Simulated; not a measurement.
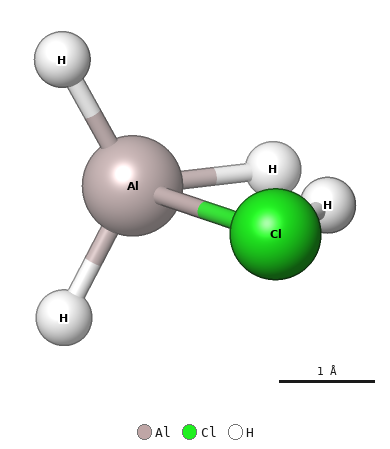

The input geometry (ball-and-stick view, seen at a tilt). Sticks mark near contacts.

Run report: AlH4Cl, molecular dynamics (part 1 of 3)

The run: molecular dynamics of AlH4Cl. Method and program: RKS r2SCAN-D4/def2-mTZVP.

It belongs to a series of runs on one base structure; here: dynamics from the highest image of the converged band.

### The input
```yaml
crystal:
  periodic: [false, false, false]
  atoms:
    - { symbol: Al, position_ang: [0.019115, -0.417517, -0.194693] }
    - { symbol: Cl, position_ang: [0.010337, -0.001184, 2.378387] }
    - { symbol: H, position_ang: [1.402848, 0.211728, -0.636631] }
    - { symbol: H, position_ang: [-1.397889, 0.135915, -0.63228] }
    - { symbol: H, position_ang: [0.061486, -1.943314, 0.361923] }
    - { symbol: H, position_ang: [0.048002, -1.251226, 1.888293] }
basis:
  gaussian: { orbitals: def2-mTZVP }
hamiltonian:
  xc: r2scan
  dispersion: d4
md:
  timestep: 0.5
  n_steps: 200
  ensemble: nve
  temperature: 100.0
  initial_velocities: maxwell_boltzmann
  seed: 5740
```

Run as:
```bash
dft run input.yaml --threads 1 --pin off --max-ram 2048MiB --backend cpu --events-out ev --progress --plain --runs-dir out
```

### Log
```
Engine: dft, aarch64-unknown-linux-gnu
Functional definition: r2SCAN
  parameter k0 = 0.174
  parameter k1 = 0.065
  parameter a1 = 4.9479
  exchange = r2scan_x(k0 = k0, k1 = k1, a1 = a1)
  correlation = r2scan_c
636 factors; their error is unknown
mean field evaluation 1: about -19181.8182 eV, gradient 1.3e1 eV
mean field evaluation 2: about -19182.3619 eV, gradient 5.7e0 eV
mean field evaluation 4: about -19182.4990 eV, gradient 3.7e-1 eV
mean field evaluation 8: about -19182.4772 eV, gradient 5.5e-3 eV
mean field -19182.47716325 eV, -704.9430333996 hartree, gradient 2.4e-5 eV, S^2 0.000000; 0 other end points of the search recorded, 0 dependent functions left out
the calculation of the forces begins
reference -19182.47717485 eV, -704.9430338256 hartree; 17, 17 occupied and 39, 39 virtual orbitals, 636 factors
md step     0: t =     0.00 fs  T =   100.0 K  F+E_penalty+E_count = -19182.49671838 eV  E_kin = 0.051704 eV  conserved = -19182.44501438 eV  (22 SCF iters)
these checks for a lower state are left out or cut short: starts, cluster_reference, orbital_swaps, neighbouring_geometries, increment
636 factors; their error is unknown
mean field evaluation 16: about -19182.4766 eV, gradient 6.8e-2 eV
mean field -19182.47659798 eV, -704.9430126262 hartree, gradient 6.3e-6 eV, S^2 0.000000; 0 other end points of the search recorded, 0 dependent functions left out
the calculation of the forces begins
reference -19182.47660957 eV, -704.9430130522 hartree; 17, 17 occupied and 39, 39 virtual orbitals, 636 factors
md step     1: t =     0.50 fs  T =    98.9 K  F+E_penalty+E_count = -19182.49615395 eV  E_kin = 0.051144 eV  conserved = -19182.44500988 eV  (27 SCF iters)
[... from here on the SCF iterations and repeated set-up lines of each step are left out, up to the last step ...]
md step     2: t =     1.00 fs  T =    95.6 K  F+E_penalty+E_count = -19182.49440721 eV  E_kin = 0.049413 eV  conserved = -19182.44499376 eV  (27 SCF iters)
md step     3: t =     1.50 fs  T =    90.5 K  F+E_penalty+E_count = -19182.49173609 eV  E_kin = 0.046768 eV  conserved = -19182.44496814 eV  (27 SCF iters)
md step     4: t =     2.00 fs  T =    84.3 K  F+E_penalty+E_count = -19182.48854653 eV  E_kin = 0.043609 eV  conserved = -19182.44493733 eV  (27 SCF iters)
md step     5: t =     2.50 fs  T =    78.2 K  F+E_penalty+E_count = -19182.48532454 eV  E_kin = 0.040418 eV  conserved = -19182.44490695 eV  (26 SCF iters)
md step     6: t =     3.00 fs  T =    72.8 K  F+E_penalty+E_count = -19182.48254684 eV  E_kin = 0.037664 eV  conserved = -19182.44488305 eV  (26 SCF iters)
md step     7: t =     3.50 fs  T =    69.1 K  F+E_penalty+E_count = -19182.48058821 eV  E_kin = 0.035718 eV  conserved = -19182.44487029 eV  (26 SCF iters)
md step     8: t =     4.00 fs  T =    67.3 K  F+E_penalty+E_count = -19182.47964940 eV  E_kin = 0.034779 eV  conserved = -19182.44487071 eV  (26 SCF iters)
md step     9: t =     4.50 fs  T =    67.4 K  F+E_penalty+E_count = -19182.47972488 eV  E_kin = 0.034842 eV  conserved = -19182.44488334 eV  (26 SCF iters)
md step    10: t =     5.00 fs  T =    69.1 K  F+E_penalty+E_count = -19182.48061822 eV  E_kin = 0.035714 eV  conserved = -19182.44490445 eV  (26 SCF iters)
md step    11: t =     5.50 fs  T =    71.7 K  F+E_penalty+E_count = -19182.48200010 eV  E_kin = 0.037071 eV  conserved = -19182.44492866 eV  (28 SCF iters)
md step    12: t =     6.00 fs  T =    74.5 K  F+E_penalty+E_count = -19182.48349155 eV  E_kin = 0.038541 eV  conserved = -19182.44495059 eV  (27 SCF iters)
md step    13: t =     6.50 fs  T =    76.9 K  F+E_penalty+E_count = -19182.48474934 eV  E_kin = 0.039783 eV  conserved = -19182.44496586 eV  (28 SCF iters)
md step    14: t =     7.00 fs  T =    78.5 K  F+E_penalty+E_count = -19182.48553425 eV  E_kin = 0.040562 eV  conserved = -19182.44497210 eV  (28 SCF iters)
md step    15: t =     7.50 fs  T =    78.9 K  F+E_penalty+E_count = -19182.48574925 eV  E_kin = 0.040780 eV  conserved = -19182.44496904 eV  (28 SCF iters)
md step    16: t =     8.00 fs  T =    78.3 K  F+E_penalty+E_count = -19182.48544434 eV  E_kin = 0.040486 eV  conserved = -19182.44495826 eV  (23 SCF iters)
md step    17: t =     8.50 fs  T =    77.1 K  F+E_penalty+E_count = -19182.48479201 eV  E_kin = 0.039849 eV  conserved = -19182.44494265 eV  (28 SCF iters)
md step    18: t =     9.00 fs  T =    75.7 K  F+E_penalty+E_count = -19182.48404194 eV  E_kin = 0.039116 eV  conserved = -19182.44492572 eV  (27 SCF iters)
md step    19: t =     9.50 fs  T =    74.6 K  F+E_penalty+E_count = -19182.48346504 eV  E_kin = 0.038554 eV  conserved = -19182.44491103 eV  (27 SCF iters)
md step    20: t =    10.00 fs  T =    74.3 K  F+E_penalty+E_count = -19182.48329718 eV  E_kin = 0.038396 eV  conserved = -19182.44490151 eV  (27 SCF iters)
md step    21: t =    10.50 fs  T =    75.0 K  F+E_penalty+E_count = -19182.48369240 eV  E_kin = 0.038793 eV  conserved = -19182.44489907 eV  (26 SCF iters)
md step    22: t =    11.00 fs  T =    77.0 K  F+E_penalty+E_count = -19182.48469349 eV  E_kin = 0.039789 eV  conserved = -19182.44490409 eV  (26 SCF iters)
md step    23: t =    11.50 fs  T =    79.9 K  F+E_penalty+E_count = -19182.48622696 eV  E_kin = 0.041312 eV  conserved = -19182.44491523 eV  (27 SCF iters)
md step    24: t =    12.00 fs  T =    83.5 K  F+E_penalty+E_count = -19182.48812508 eV  E_kin = 0.043196 eV  conserved = -19182.44492952 eV  (27 SCF iters)
md step    25: t =    12.50 fs  T =    87.5 K  F+E_penalty+E_count = -19182.49017404 eV  E_kin = 0.045231 eV  conserved = -19182.44494270 eV  (26 SCF iters)
md step    26: t =    13.00 fs  T =    91.3 K  F+E_penalty+E_count = -19182.49218141 eV  E_kin = 0.047231 eV  conserved = -19182.44495005 eV  (26 SCF iters)
md step    27: t =    13.50 fs  T =    95.0 K  F+E_penalty+E_count = -19182.49404868 eV  E_kin = 0.049101 eV  conserved = -19182.44494792 eV  (27 SCF iters)
md step    28: t =    14.00 fs  T =    98.4 K  F+E_penalty+E_count = -19182.49582547 eV  E_kin = 0.050890 eV  conserved = -19182.44493526 eV  (26 SCF iters)
md step    29: t =    14.50 fs  T =   102.1 K  F+E_penalty+E_count = -19182.49771912 eV  E_kin = 0.052804 eV  conserved = -19182.44491562 eV  (27 SCF iters)
md step    30: t =    15.00 fs  T =   106.7 K  F+E_penalty+E_count = -19182.50003892 eV  E_kin = 0.055143 eV  conserved = -19182.44489631 eV  (27 SCF iters)
md step    31: t =    15.50 fs  T =   112.6 K  F+E_penalty+E_count = -19182.50308422 eV  E_kin = 0.058198 eV  conserved = -19182.44488596 eV  (26 SCF iters)
md step    32: t =    16.00 fs  T =   120.1 K  F+E_penalty+E_count = -19182.50701300 eV  E_kin = 0.062122 eV  conserved = -19182.44489115 eV  (26 SCF iters)
md step    33: t =    16.50 fs  T =   129.3 K  F+E_penalty+E_count = -19182.51174240 eV  E_kin = 0.066829 eV  conserved = -19182.44491342 eV  (26 SCF iters)
md step    34: t =    17.00 fs  T =   139.2 K  F+E_penalty+E_count = -19182.51692592 eV  E_kin = 0.071978 eV  conserved = -19182.44494824 eV  (23 SCF iters)
md step    35: t =    17.50 fs  T =   149.0 K  F+E_penalty+E_count = -19182.52202348 eV  E_kin = 0.077037 eV  conserved = -19182.44498655 eV  (26 SCF iters)
md step    36: t =    18.00 fs  T =   157.5 K  F+E_penalty+E_count = -19182.52644248 eV  E_kin = 0.081425 eV  conserved = -19182.44501776 eV  (27 SCF iters)
md step    37: t =    18.50 fs  T =   163.8 K  F+E_penalty+E_count = -19182.52970205 eV  E_kin = 0.084669 eV  conserved = -19182.44503344 eV  (27 SCF iters)
md step    38: t =    19.00 fs  T =   167.4 K  F+E_penalty+E_count = -19182.53156533 eV  E_kin = 0.086536 eV  conserved = -19182.44502970 eV  (26 SCF iters)
md step    39: t =    19.50 fs  T =   168.4 K  F+E_penalty+E_count = -19182.53210152 eV  E_kin = 0.087094 eV  conserved = -19182.44500771 eV  (26 SCF iters)
md step    40: t =    20.00 fs  T =   167.7 K  F+E_penalty+E_count = -19182.53166690 eV  E_kin = 0.086694 eV  conserved = -19182.44497321 eV  (27 SCF iters)
md step    41: t =    20.50 fs  T =   166.1 K  F+E_penalty+E_count = -19182.53081720 eV  E_kin = 0.085883 eV  conserved = -19182.44493407 eV  (27 SCF iters)
md step    42: t =    21.00 fs  T =   164.9 K  F+E_penalty+E_count = -19182.53018203 eV  E_kin = 0.085283 eV  conserved = -19182.44489870 eV  (24 SCF iters)
md step    43: t =    21.50 fs  T =   165.3 K  F+E_penalty+E_count = -19182.53032977 eV  E_kin = 0.085455 eV  conserved = -19182.44487462 eV  (24 SCF iters)
md step    44: t =    22.00 fs  T =   167.8 K  F+E_penalty+E_count = -19182.53164907 eV  E_kin = 0.086782 eV  conserved = -19182.44486683 eV  (25 SCF iters)
md step    45: t =    22.50 fs  T =   172.9 K  F+E_penalty+E_count = -19182.53427018 eV  E_kin = 0.089394 eV  conserved = -19182.44487654 eV  (28 SCF iters)
md step    46: t =    23.00 fs  T =   180.1 K  F+E_penalty+E_count = -19182.53804276 eV  E_kin = 0.093141 eV  conserved = -19182.44490149 eV  (27 SCF iters)
md step    47: t =    23.50 fs  T =   188.8 K  F+E_penalty+E_count = -19182.54256959 eV  E_kin = 0.097633 eV  conserved = -19182.44493679 eV  (27 SCF iters)
md step    48: t =    24.00 fs  T =   197.9 K  F+E_penalty+E_count = -19182.54728620 eV  E_kin = 0.102311 eV  conserved = -19182.44497531 eV  (26 SCF iters)
md step    49: t =    24.50 fs  T =   206.1 K  F+E_penalty+E_count = -19182.55157776 eV  E_kin = 0.106570 eV  conserved = -19182.44500808 eV  (26 SCF iters)
md step    50: t =    25.00 fs  T =   212.5 K  F+E_penalty+E_count = -19182.55492054 eV  E_kin = 0.109894 eV  conserved = -19182.44502634 eV  (27 SCF iters)
md step    51: t =    25.50 fs  T =   216.6 K  F+E_penalty+E_count = -19182.55701451 eV  E_kin = 0.111989 eV  conserved = -19182.44502531 eV  (26 SCF iters)
md step    52: t =    26.00 fs  T =   218.3 K  F+E_penalty+E_count = -19182.55786019 eV  E_kin = 0.112855 eV  conserved = -19182.44500515 eV  (23 SCF iters)
md step    53: t =    26.50 fs  T =   218.1 K  F+E_penalty+E_count = -19182.55775511 eV  E_kin = 0.112783 eV  conserved = -19182.44497194 eV  (25 SCF iters)
md step    54: t =    27.00 fs  T =   217.1 K  F+E_penalty+E_count = -19182.55719843 eV  E_kin = 0.112262 eV  conserved = -19182.44493671 eV  (26 SCF iters)
md step    55: t =    27.50 fs  T =   216.3 K  F+E_penalty+E_count = -19182.55672307 eV  E_kin = 0.111812 eV  conserved = -19182.44491145 eV  (25 SCF iters)
md step    56: t =    28.00 fs  T =   216.2 K  F+E_penalty+E_count = -19182.55671370 eV  E_kin = 0.111809 eV  conserved = -19182.44490452 eV  (26 SCF iters)
md step    57: t =    28.50 fs  T =   217.3 K  F+E_penalty+E_count = -19182.55728092 eV  E_kin = 0.112364 eV  conserved = -19182.44491709 eV  (26 SCF iters)
md step    58: t =    29.00 fs  T =   219.1 K  F+E_penalty+E_count = -19182.55824309 eV  E_kin = 0.113300 eV  conserved = -19182.44494305 eV  (25 SCF iters)
md step    59: t =    29.50 fs  T =   221.0 K  F+E_penalty+E_count = -19182.55921963 eV  E_kin = 0.114248 eV  conserved = -19182.44497170 eV  (25 SCF iters)
md step    60: t =    30.00 fs  T =   222.0 K  F+E_penalty+E_count = -19182.55979370 eV  E_kin = 0.114801 eV  conserved = -19182.44499223 eV  (26 SCF iters)
md step    61: t =    30.50 fs  T =   221.8 K  F+E_penalty+E_count = -19182.55967664 eV  E_kin = 0.114679 eV  conserved = -19182.44499789 eV  (22 SCF iters)
md step    62: t =    31.00 fs  T =   220.1 K  F+E_penalty+E_count = -19182.55881271 eV  E_kin = 0.113825 eV  conserved = -19182.44498739 eV  (23 SCF iters)
md step    63: t =    31.50 fs  T =   217.5 K  F+E_penalty+E_count = -19182.55739752 eV  E_kin = 0.112433 eV  conserved = -19182.44496467 eV  (22 SCF iters)
md step    64: t =    32.00 fs  T =   214.4 K  F+E_penalty+E_count = -19182.55581546 eV  E_kin = 0.110878 eV  conserved = -19182.44493731 eV  (22 SCF iters)
md step    65: t =    32.50 fs  T =   212.0 K  F+E_penalty+E_count = -19182.55452415 eV  E_kin = 0.109611 eV  conserved = -19182.44491297 eV  (23 SCF iters)
md step    66: t =    33.00 fs  T =   210.9 K  F+E_penalty+E_count = -19182.55392915 eV  E_kin = 0.109031 eV  conserved = -19182.44489836 eV  (23 SCF iters)
md step    67: t =    33.50 fs  T =   211.5 K  F+E_penalty+E_count = -19182.55427688 eV  E_kin = 0.109379 eV  conserved = -19182.44489744 eV  (23 SCF iters)
md step    68: t =    34.00 fs  T =   214.1 K  F+E_penalty+E_count = -19182.55558886 eV  E_kin = 0.110678 eV  conserved = -19182.44491113 eV  (23 SCF iters)
md step    69: t =    34.50 fs  T =   218.0 K  F+E_penalty+E_count = -19182.55764600 eV  E_kin = 0.112709 eV  conserved = -19182.44493717 eV  (23 SCF iters)
md step    70: t =    35.00 fs  T =   222.5 K  F+E_penalty+E_count = -19182.56002433 eV  E_kin = 0.115054 eV  conserved = -19182.44497044 eV  (22 SCF iters)
md step    71: t =    35.50 fs  T =   226.6 K  F+E_penalty+E_count = -19182.56217723 eV  E_kin = 0.117173 eV  conserved = -19182.44500375 eV  (23 SCF iters)
md step    72: t =    36.00 fs  T =   229.2 K  F+E_penalty+E_count = -19182.56355216 eV  E_kin = 0.118523 eV  conserved = -19182.44502894 eV  (24 SCF iters)
md step    73: t =    36.50 fs  T =   229.5 K  F+E_penalty+E_count = -19182.56372221 eV  E_kin = 0.118684 eV  conserved = -19182.44503839 eV  (22 SCF iters)
md step    74: t =    37.00 fs  T =   227.2 K  F+E_penalty+E_count = -19182.56250520 eV  E_kin = 0.117478 eV  conserved = -19182.44502765 eV  (23 SCF iters)
md step    75: t =    37.50 fs  T =   222.5 K  F+E_penalty+E_count = -19182.56003474 eV  E_kin = 0.115037 eV  conserved = -19182.44499728 eV  (23 SCF iters)
md step    76: t =    38.00 fs  T =   216.2 K  F+E_penalty+E_count = -19182.55675256 eV  E_kin = 0.111799 eV  conserved = -19182.44495372 eV  (22 SCF iters)
md step    77: t =    38.50 fs  T =   209.7 K  F+E_penalty+E_count = -19182.55330750 eV  E_kin = 0.108399 eV  conserved = -19182.44490865 eV  (22 SCF iters)
md step    78: t =    39.00 fs  T =   204.0 K  F+E_penalty+E_count = -19182.55037622 eV  E_kin = 0.105501 eV  conserved = -19182.44487548 eV  (22 SCF iters)
md step    79: t =    39.50 fs  T =   200.4 K  F+E_penalty+E_count = -19182.54845805 eV  E_kin = 0.103593 eV  conserved = -19182.44486463 eV  (23 SCF iters)
md step    80: t =    40.00 fs  T =   198.9 K  F+E_penalty+E_count = -19182.54771620 eV  E_kin = 0.102837 eV  conserved = -19182.44487937 eV  (23 SCF iters)
md step    81: t =    40.50 fs  T =   199.2 K  F+E_penalty+E_count = -19182.54792764 eV  E_kin = 0.103013 eV  conserved = -19182.44491446 eV  (23 SCF iters)
md step    82: t =    41.00 fs  T =   200.4 K  F+E_penalty+E_count = -19182.54856130 eV  E_kin = 0.103603 eV  conserved = -19182.44495844 eV  (23 SCF iters)
md step    83: t =    41.50 fs  T =   201.1 K  F+E_penalty+E_count = -19182.54895233 eV  E_kin = 0.103954 eV  conserved = -19182.44499804 eV  (23 SCF iters)
md step    84: t =    42.00 fs  T =   200.1 K  F+E_penalty+E_count = -19182.54850472 eV  E_kin = 0.103482 eV  conserved = -19182.44502278 eV  (23 SCF iters)
md step    85: t =    42.50 fs  T =   196.9 K  F+E_penalty+E_count = -19182.54685259 eV  E_kin = 0.101825 eV  conserved = -19182.44502795 eV  (23 SCF iters)
md step    86: t =    43.00 fs  T =   191.3 K  F+E_penalty+E_count = -19182.54393539 eV  E_kin = 0.098921 eV  conserved = -19182.44501466 eV  (24 SCF iters)
md step    87: t =    43.50 fs  T =   183.7 K  F+E_penalty+E_count = -19182.53998063 eV  E_kin = 0.094992 eV  conserved = -19182.44498853 eV  (24 SCF iters)
md step    88: t =    44.00 fs  T =   175.0 K  F+E_penalty+E_count = -19182.53541580 eV  E_kin = 0.090458 eV  conserved = -19182.44495757 eV  (23 SCF iters)
md step    89: t =    44.50 fs  T =   166.0 K  F+E_penalty+E_count = -19182.53074408 eV  E_kin = 0.085815 eV  conserved = -19182.44492952 eV  (23 SCF iters)
md step    90: t =    45.00 fs  T =   157.6 K  F+E_penalty+E_count = -19182.52642029 eV  E_kin = 0.081510 eV  conserved = -19182.44491053 eV  (24 SCF iters)
md step    91: t =    45.50 fs  T =   150.6 K  F+E_penalty+E_count = -19182.52275174 eV  E_kin = 0.077848 eV  conserved = -19182.44490421 eV  (23 SCF iters)
```

Timing: the r2SCAN-D4/def2-mTZVP dynamics run behind this (6 atoms in its input) needed 7.2 min of wall time on one thread of Arm Neoverse V1, with a peak memory of 0.11 GiB. The host was shared with other jobs. The program was a development build.
